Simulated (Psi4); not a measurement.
**CH3F3Si (methyltrifluorosilane): wB97X/6-31G(d) (spherical functions)**

Aim: the energy change on altering one bond length of CH3F3Si (methyltrifluorosilane) at wB97X/6-31G* (spherical functions), from 2 runs. 

The calculation is run with Psi4 1.11.

1 further run of the same task is left out (set aside as unsound or not needed).

## Step 1: The structure to begin with

The species is CH3F3Si (8 atoms), meant as a singlet with charge 0. SMILES: `C[Si](F)(F)F`. The coordinates come from a PBE0-D4/def2-TZVP relaxation.

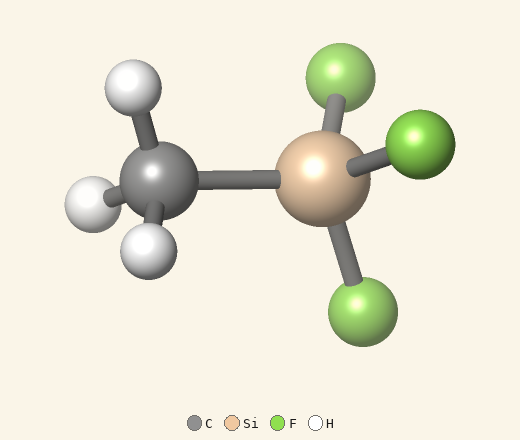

Viewed from a chosen angle; carbon grey, silicon light orange, fluorine green, hydrogen white.

## Step 2: Energy and forces at wB97X/6-31G(d) (spherical functions)

Contents of ch3f3si.json:

```json
{
  "schema_name": "qcschema_input",
  "schema_version": 1,
  "molecule": {
    "schema_name": "qcschema_molecule",
    "schema_version": 2,
    "symbols": ["C", "Si", "F", "F", "F", "H", "H", "H"],
    "geometry": [-1.52179645, -0.34525296, 0.99021649, 1.32809952, 0.26739625, -0.862471, 3.72918553, -1.03405814, 0.33863892, 1.07601006, -0.76155963, -3.65170676, 1.91618229, 3.18607825, -1.05408923, -1.89388352, -2.37198423, 1.09509629, -1.30447794, 0.37775625, 2.9103672, -3.15546468, 0.57390982, 0.1283124],
    "molecular_charge": 0,
    "molecular_multiplicity": 1,
    "fix_symmetry": "c1"
  },
  "driver": "gradient",
  "model": {
    "method": "wb97x",
    "basis": "6-31G*"
  },
  "keywords": {
    "puream": true,
    "e_convergence": 1e-09,
    "d_convergence": 1e-08,
    "scf_type": "pk",
    "dft_radial_points": 99,
    "dft_spherical_points": 590
  }
}
```

Run with:

```bash
$ psi4 --qcschema ch3f3si.json -n 1 --memory 1600MB
```

stdout:

```text
[...]
  Running in c1 symmetry.
[...]
  Nuclear repulsion =  263.834403678802005
[...]
  Multiplicity = 1
[...]
  Nalpha       = 25
  Nbeta        = 25
[...]
    Number of basis functions: 80
[...]
   @RKS iter   1:  -628.87846823759219   -7.16936e-01   8.07537e-03 DIIS/ADIIS
[...]
   @RKS iter  11:  -629.03782890496166   -1.59162e-12   2.46723e-09 DIIS
[...]
    Orbital Energies [Eh]
    ---------------------
    Doubly Occupied:
       1A    -66.228534     2A    -24.755089     3A    -24.755065
       4A    -24.755047     5A    -10.271554     6A     -5.474811
       7A     -3.832640     8A     -3.832639     9A     -3.828475
      10A     -1.340613    11A     -1.310965    12A     -1.310940
      13A     -0.859877    14A     -0.687671    15A     -0.617678
      16A     -0.617669    17A     -0.593651    18A     -0.561218
      19A     -0.561213    20A     -0.549190    21A     -0.549176
      22A     -0.520221    23A     -0.520203    24A     -0.517132
      25A     -0.465705
[...]
  @RKS Final Energy:  -629.03782890496166
   => Energetics <=
    Nuclear Repulsion Energy =            263.8344036788020048
    One-Electron Energy =               -1397.9542729141362543
    Two-Electron Energy =                 548.3406646714465751
    DFT Exchange-Correlation Energy =     -43.2586243410740821
    Empirical Dispersion Energy =           0.0000000000000000
    VV10 Nonlocal Energy =                  0.0000000000000000
    Total Energy =                       -629.0378289049616569
[...]
 Multipole Moments:
 ------------------------------------------------------------------------------------
     Multipole            Electronic (a.u.)      Nuclear  (a.u.)        Total (a.u.)
 ------------------------------------------------------------------------------------
 L = 1.  Multiply by 2.5417464519 to convert [e a0] to [Debye]
 Dipole X            :          5.7392106           -6.4951306           -0.7559201
 Dipole Y            :          1.2338625           -1.3962588           -0.1623964
 Dipole Z            :         -3.7312053            4.2228542            0.4916489
 Magnitude           :                                                    0.9162458
[...]
  -Total Gradient:
     Atom            X                  Y                   Z
    ------   -----------------  -----------------  -----------------
       1        0.001523832662     0.000362696316    -0.001040109261
       2        0.006028361227     0.001325427715    -0.003868098372
       3       -0.010041553022     0.005769106131    -0.005553984915
       4        0.001528046190     0.004565658990     0.011828219125
       5       -0.002066522637    -0.012598896095     0.000547912486
       6        0.000946257182     0.001318186512    -0.000534278436
       7        0.000622953347    -0.000273226601    -0.001590206906
       8        0.001704244239    -0.000383427890     0.000033491572
[...]
```

The result, in JSON:

```text
{
 "driver": "gradient",
 "model": {
  "method": "wb97x",
  "basis": "6-31G*"
 },
 "success": true,
 "return_result": [0.001523832662289698, 0.0003626963162630158, -0.0010401092611978073, 0.0060283612266760905, 0.0013254277149955113, -0.0038680983719154988, -0.010041553021952115, 0.0057691061312632325, -0.0055539849150540305, 0.0015280461899093815, 0.00456565899033981, 0.011828219125419898, -0.0020665226368317274, -0.01259889609512671, 0.0005479124859884867, 0.0009462571815986448, 0.0013181865121634773, -0.0005342784361281154, 0.0006229533468519264, -0.00027322660096490425, -0.001590206905621977, 0.0017042442392024848, -0.00038342789029242874, 3.3491571514249197e-05],
 "properties": {
  "calcinfo_nbasis": 80,
  "calcinfo_nmo": 80,
  "calcinfo_nalpha": 25,
  "calcinfo_nbeta": 25,
  "calcinfo_natom": 8,
  "nuclear_repulsion_energy": 263.834403678802,
  "return_energy": -629.0378289049617,
  "return_gradient": [0.001523832662289698, 0.0003626963162630158, -0.0010401092611978073, 0.0060283612266760905, 0.0013254277149955113, -0.0038680983719154988, -0.010041553021952115, 0.0057691061312632325, -0.0055539849150540305, 0.0015280461899093815, 0.00456565899033981, 0.011828219125419898, -0.0020665226368317274, -0.01259889609512671, 0.0005479124859884867, 0.0009462571815986448, 0.0013181865121634773, -0.0005342784361281154, 0.0006229533468519264, -0.00027322660096490425, -0.001590206905621977, 0.0017042442392024848, -0.00038342789029242874, 3.3491571514249197e-05],
  "scf_one_electron_energy": -1397.9542729141363,
  "scf_two_electron_energy": 548.3406646714466,
  "scf_xc_energy": -43.25862434107408,
  "scf_dipole_moment": [-0.755920052718734, -0.16239635512089556, 0.4916489082459736],
  "scf_total_energy": -629.0378289049617,
  "scf_total_gradient": [0.001523832662289698, 0.0003626963162630158, -0.0010401092611978073, 0.0060283612266760905, 0.0013254277149955113, -0.0038680983719154988, -0.010041553021952115, 0.0057691061312632325, -0.0055539849150540305, 0.0015280461899093815, 0.00456565899033981, 0.011828219125419898, -0.0020665226368317274, -0.01259889609512671, 0.0005479124859884867, 0.0009462571815986448, 0.0013181865121634773, -0.0005342784361281154, 0.0006229533468519264, -0.00027322660096490425, -0.001590206905621977, 0.0017042442392024848, -0.00038342789029242874, 3.3491571514249197e-05],
  "scf_iterations": 11
 }
}
```

Run time: 26 s. Hardware: 1 thread of Intel Xeon at 2.70GHz, shared host; peak memory 1.2 GiB.

## Step 3: The distorted shape: the energy at wB97X/6-31G(d) (spherical functions)

Contents of input.dat:

```
memory 1600 MB

molecule {
  0 1
  C     -1.821778     0.368259     0.015521
  Si    -0.313678     0.692459    -0.964879
  F      1.973400    -0.547200     0.179200
  F     -0.447078     0.147959    -2.440879
  F     -0.002478     2.236959    -1.066279
  H     -2.018678    -0.704241     0.071021
  H     -1.706778     0.750859     1.031621
  H     -2.686278     0.854659    -0.440579
  symmetry c1
  no_reorient
  no_com
}

set {
  basis                6-31G*
  puream               true
  e_convergence        1e-09
  d_convergence        1e-08
  scf_type             pk
  dft_radial_points    99
  dft_spherical_points 590
}

result, w = energy('wb97x', return_wfn=True)
oeprop(w, 'QUADRUPOLE', 'DIPOLE', 'LOWDIN_CHARGES', title='WB97X')
print_variables()
```

Run with:

```bash
$ psi4 input.dat output.dat -n 1
```

output.dat:

```text
[...]
  Running in c1 symmetry.
[...]
  Nuclear repulsion =  231.088403406330514
[...]
  Multiplicity = 1
[...]
  Nalpha       = 25
  Nbeta        = 25
[...]
    Number of basis functions: 80
[...]
   @RKS iter   1:  -628.54522893587750   -8.71007e-01   9.91508e-03 ADIIS/DIIS
[...]
   @RKS iter  15:  -628.82658860833851   -4.54747e-13   2.90371e-09 DIIS
[...]
    Orbital Energies [Eh]
    ---------------------
    Doubly Occupied:
       1A    -66.303815     2A    -24.808065     3A    -24.808028
       4A    -24.606993     5A    -10.319912     6A     -5.546505
       7A     -3.905075     8A     -3.903558     9A     -3.899692
      10A     -1.380239    11A     -1.359811    12A     -1.098005
      13A     -0.903450    14A     -0.721168    15A     -0.655995
      16A     -0.627226    17A     -0.625100    18A     -0.595058
      19A     -0.580593    20A     -0.577324    21A     -0.562489
      22A     -0.530061    23A     -0.368585    24A     -0.361395
      25A     -0.361071
[...]
  @RKS Final Energy:  -628.82658860833851
   => Energetics <=
    Nuclear Repulsion Energy =            231.0884034063305137
    One-Electron Energy =               -1331.9442026290828380
    Two-Electron Energy =                 515.1449406684519090
    DFT Exchange-Correlation Energy =     -43.1157300540381385
    Empirical Dispersion Energy =           0.0000000000000000
    VV10 Nonlocal Energy =                  0.0000000000000000
    Total Energy =                       -628.8265886083385112
[...]
 Multipole Moments:
 ------------------------------------------------------------------------------------
     Multipole            Electronic (a.u.)      Nuclear  (a.u.)        Total (a.u.)
 ------------------------------------------------------------------------------------
 L = 1.  Multiply by 2.5417464519 to convert [e a0] to [Debye]
 Dipole X            :         12.7191818          -15.1542769           -2.4350951
 Dipole Y            :        -54.8197598           55.4534821            0.6337224
 Dipole Z            :         80.5252549          -80.7002610           -0.1750061
 Magnitude           :                                                    2.5222846
 L = 2.  Multiply by 1.3450342976 to convert [e a0^2] to [Debye ang]
 Quadrupole XX       :       -285.5952479          258.3406086          -27.2546393
 Quadrupole XY       :         70.8047658          -69.9423130            0.8624529
[...]
```

Run time: 20 s. Hardware: 1 thread of Intel Xeon at 2.70GHz, shared host; peak memory 1.1 GiB.

## Step 4: Outcome

At wB97X/6-31G* (spherical functions):

```
                                                          quantity          value
                                         first shape: total energy  -629.03783 Eh
                                        first shape: dipole moment         2.33 D
                                          first shape: HOMO energy      -12.67 eV
                                          first shape: LUMO energy        3.98 eV
                                        first shape: HOMO–LUMO gap       16.65 eV
                             first shape: largest force on an atom     0.660 eV/Å
                                     distorted shape: total energy  -628.82659 Eh
                                    distorted shape: dipole moment         6.41 D
                                      distorted shape: HOMO energy       -9.83 eV
                                      distorted shape: LUMO energy       -1.37 eV
                                    distorted shape: HOMO–LUMO gap        8.45 eV
energy change with the Si2–F3 bond stretched from 1.579 to 2.842 Å       5.748 eV
```

With the Si2–F3 bond stretched from 1.579 to 2.842 Å the energy rises by 5.75 eV (133 kcal/mol). The first shape isn't relaxed at this level, so the change isn't measured from a minimum. A restricted reference can't describe the breaking bond well at this length. The largest force (first shape) is 0.66 eV/Å: the shape isn't a stationary point for this species at this level.
